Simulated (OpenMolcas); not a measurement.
# CH5Ge (SMILES [CH2][GeH3]): levels of theory compared

We compute a comparison of 4 runs (UHF/3-21G, UHF/def2-SVP, UB3LYP/6-31G*, ROMP2/pc-0) of CH5Ge. 

Program for the calculation: OpenMolcas 26.06.

11 further runs of the same task are left out: 3 for a known fault of the program, 2 that didn't finish, 6 set aside as unsound or not needed.

## Step 1: The system as given

CH5Ge has 7 atoms, charge 0, and is taken as a doublet. As SMILES, `[CH2][GeH3]`. Geometry: relaxed at PBE0-D4/def2-TZVP.

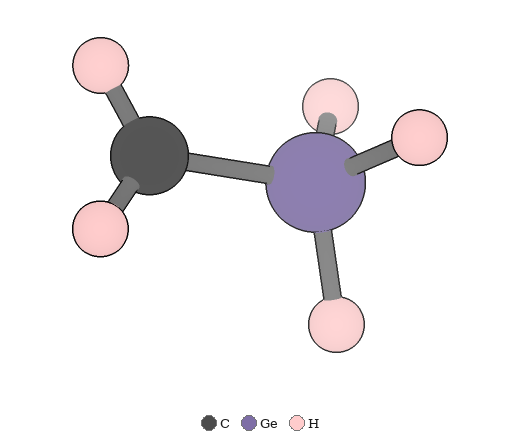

The structure, seen from a chosen angle (carbon dark grey, germanium purple, hydrogen pink).

## Step 2: Energy and forces at UHF/3-21G (run 1)

File mol.input:

```
* CH5Ge Hartree-Fock
>>> EXPORT MOLCAS_PRINT=2
&GATEWAY
BasLib=$CurrDir
Coord
7
angstrom
C       -0.235900      -1.139500       0.109200
Ge       0.174700       0.724600      -0.092900
H       -1.173800      -1.561300      -0.234100
H        0.439600      -1.826300       0.606600
H       -0.432200       1.260700      -1.400600
H       -0.409600       1.545200       1.075500
H        1.698500       0.928700      -0.109300
Basis=3-21G
Group=NoSym
&SEWARD
&SCF
UHF
Spin=2
Thresholds=1e-10 1e-07 1e-07 1e-05
PrOrbitals=0
&ALASKA
```

The basis set 3-21G is read from a file made from the Basis Set Exchange's data (not shown).

The run is started by

```sh
export MOLCAS_MEM=1860
pymolcas mol.input > mol.log
```

Log:

```text
--- Start Module: gateway ---
[...]
--- Stop Module: gateway /rc=_RC_ALL_IS_WELL_ ---
[...]
      Basis functions           41
[...]
--- Start Module: scf ---
[...]
       Convergence after  13 Iterations
[...]
::    Total SCF energy                              -2105.8333772070
[...]
      Total spin, S                                     0.5066948304
[...]
      Total electronic charge=   43.000000
      Total            charge=   -0.000000
[...]
      Dipole Moment (debye):
      Origin of the operator (angstrom)=    0.1122    0.4424   -0.0618
                   X= -1.2141E-01               Y= -5.5401E-01               Z=  7.0887E-02           Total=  5.7157E-01
      Quadrupole Moment (debye*angstrom):
[...]
 *              Molecular gradients               *
 **************************************************
  Irreducible representation: a
 ------------------------------------------------------------------------------------------
                              X                       Y                       Z
 ------------------------------------------------------------------------------------------
  C1                2.31958994530412E-03    1.19022827910289E-02   -1.10205075361480E-03
  GE2              -4.25093195266513E-04   -7.55324639704114E-03   -6.89673686879555E-04
  H3               -5.56452882515712E-03   -1.29412823962616E-03   -2.25862839489599E-03
  H4                4.53477806599611E-03   -2.96270565210088E-03    2.99499078529775E-03
  H5               -9.96959791610408E-06    7.04825198676318E-05    9.48435076402632E-04
  H6                1.61306261348138E-05   -4.15455763246531E-04   -2.81665914659612E-04
  H7               -8.70907019087319E-04    2.52770741155040E-04    3.88592888355216E-04
 ------------------------------------------------------------------------------------------
[...]
```

Wall time 3.6 s (1 thread of Arm Neoverse N1, shared host); peak memory 0.37 GiB.

## Step 3: Energy and gradient at UHF/def2-SVP (run 2)

File mol.xyz:

```xyz
7

C     -0.235900    -1.139500     0.109200
Ge     0.174700     0.724600    -0.092900
H     -1.173800    -1.561300    -0.234100
H      0.439600    -1.826300     0.606600
H     -0.432200     1.260700    -1.400600
H     -0.409600     1.545200     1.075500
H      1.698500     0.928700    -0.109300
```

File test.inp:

```
>>> EXPORT MOLCAS_PRINT=2

&GATEWAY
 BASLIB = $CurrDir
 COORD = mol.xyz
 BASIS = def2-SVP
 GROUP = NoSym

&SEWARD

&SCF
 UHF
 SPIN = 2
 THRESHOLDS = 1e-10 1e-07 1e-07 1e-05
 PRORBITALS = 1 1

&ALASKA
```

The basis set def2-SVP is read from a file made from the Basis Set Exchange's data (not shown).

The run is started by

```sh
export MOLCAS_MEM=1860
pymolcas test.inp > test.log
```

Log:

```text
--- Start Module: gateway ---
[...]
--- Stop Module: gateway /rc=_RC_ALL_IS_WELL_ ---
[...]
      Basis functions           71
[...]
--- Start Module: scf ---
[...]
       Convergence after  15 Iterations
[...]
::    Total SCF energy                              -2115.7969836339
[...]
      Total spin, S                                     0.5060668863
[...]
      Total electronic charge=   43.000000
      Total            charge=   -0.000000
[...]
      Dipole Moment (debye):
      Origin of the operator (angstrom)=    0.1122    0.4424   -0.0618
                   X= -1.1921E-01               Y= -5.7153E-01               Z=  6.2972E-02           Total=  5.8722E-01
      Quadrupole Moment (debye*angstrom):
[...]
 *              Molecular gradients               *
 **************************************************
  Irreducible representation: a
 ------------------------------------------------------------------------------------------
                              X                       Y                       Z
 ------------------------------------------------------------------------------------------
  C1                8.02018371433455E-04    5.15562585381701E-03   -1.66078609334930E-04
  GE2              -9.77975175907364E-04   -8.07453948397807E-03   -1.21916739856953E-04
  H3                2.52456525163591E-04    1.01099612379674E-03   -2.37410435256713E-04
  H4                3.67242065736129E-04    9.85838263645178E-04   -1.88008136108309E-04
  H5               -6.47270645662612E-04    2.86543457160171E-04   -5.77225848827467E-04
  H6               -5.82726268363309E-04    5.92538779758289E-04    1.00541622407491E-03
  H7                7.86255127569468E-04    4.29970058983820E-05    2.85223545313879E-04
 ------------------------------------------------------------------------------------------
[...]
```

Run time: 8.4 s. Hardware: 1 thread of Arm Neoverse N1, shared host; peak memory 0.42 GiB.

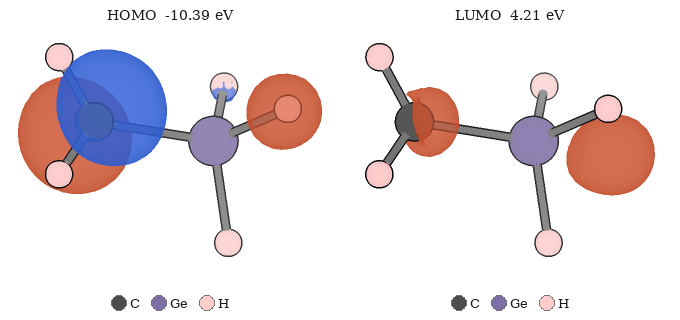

Frontier orbitals of this run (spin up), surfaces at ±0.2 Å^-3/2.

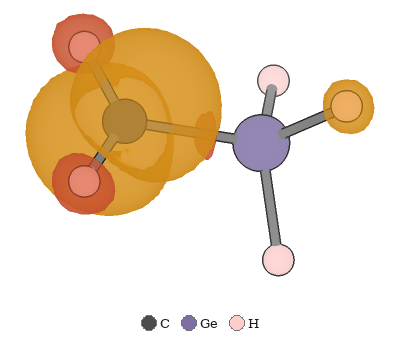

Spin density, surfaces at ±0.03 e/Å³.

Run 3 isn't shown in full; the table further down has it.

## Step 4: The energy at ROMP2/pc-0 (run 4)

mol.xyz is that of step 3.

File job.input:

```
* CH5Ge ROMP2

&GATEWAY
  Coord
  mol.xyz
  Basis
  pc-0
  Group
  NoSym

&SEWARD

&SCF
  UHF
  Spin
  2
  PrOrbitals
  1 1

&RASSCF
  FileOrb
  $Project.UnaOrb
  Spin
  2
  Nactel
  1 0 0
  Inactive
  21
  Ras2
  1
  OutOrbitals
  Canonical
  OrbListing
  Nothing

&CASPT2
  IPEA
  0.0
  Frozen
  10
```

The run is started by

```sh
export MOLCAS_MEM=1860
pymolcas job.input > job.log
```

Log:

```text
--- Start Module: gateway ---
[...]
--- Stop Module: gateway /rc=_RC_ALL_IS_WELL_ ---
[...]
      Basis functions           41
[...]
       Convergence after  11 Iterations
[...]
::    Total SCF energy                              -2114.3456892758
[...]
      Total spin, S                                     0.5058510871
[...]
--- Start Module: rasscf ---
[...]
      Number of active orbitals                  1
[...]
      Spin quantum number                      0.5
[...]
      Active orbitals                            1
[...]
      Number of CSFs                             1
[...]
      Number of root(s) required                 1
[...]
      Convergence after  7 iterations
[...]
      printout of CI-coefficients larger than  0.05 for root  1
      energy=   -2114.342997
      conf/sym  1     Coeff  Weight
             1  u   1.00000 1.00000
      Natural orbitals and occupation numbers for root  1
      sym 1:   1.000000
      ************************************************************************************************************************
      *                                                    Final results                                                     *
[...]
::    RASSCF root number  1 Total energy:  -2114.34299747
[...]
      Total electronic charge=   43.000000
      Total            charge=   -0.000000
[...]
      Dipole Moment (debye):
      Origin of the operator (angstrom)=    0.1122    0.4424   -0.0618
                   X= -7.3832E-02               Y= -3.9592E-01               Z=  3.6596E-02           Total=  4.0441E-01
      Quadrupole Moment (debye*angstrom):
[...]
--- Stop Module: rasscf /rc=_RC_ALL_IS_WELL_ ---
[...]
--- Start Module: caspt2 ---
[...]
      E2 (Variational):          -0.1242791746
      Total energy:           -2114.4672766401
[...]
      Reference weight:           0.94809
[...]
::    CASPT2 Root  1     Total energy:  -2114.46727664
[...]
```

Run time: 4.5 s. Hardware: 1 thread of Arm Neoverse N1, shared host; peak memory 0.37 GiB.

## Step 5: Overview of the runs

| run | level | Cartesian functions | integration grid | energy (Eh) | dipole moment (D) | HOMO energy (eV) | LUMO energy (eV) | wall time |
| --- | --- | --- | --- | --- | --- | --- | --- | --- |
| 1 | UHF/3-21G | no | – | -2105.833377 | 0.57 | -10.33 | 2.87 | 3.6 s |
| 2 | UHF/def2-SVP | no | – | -2115.796984 | 0.59 | -10.39 | 2.61 | 8.4 s |
| 3 | UB3LYP/6-31G* (Cartesian functions) | yes | UltraFine | -2117.802664 | 0.60 | -6.27 | -2.06 | 39 s |
| 4 | ROMP2/pc-0 | no | – | -2114.467277 | – | – | – | 4.5 s |

## Step 6: Summary of results

| quantity | value |
| --- | --- |
| run 4: total energy | -2114.46728 Eh |

What this shows: Over runs 1, 2, 3 the dipole moment (its size) runs from 0.57 D (UHF/3-21G) to 0.60 D (UB3LYP/6-31G*). The two ends differ in method and basis. All runs together took 55 s, the longest 39 s.
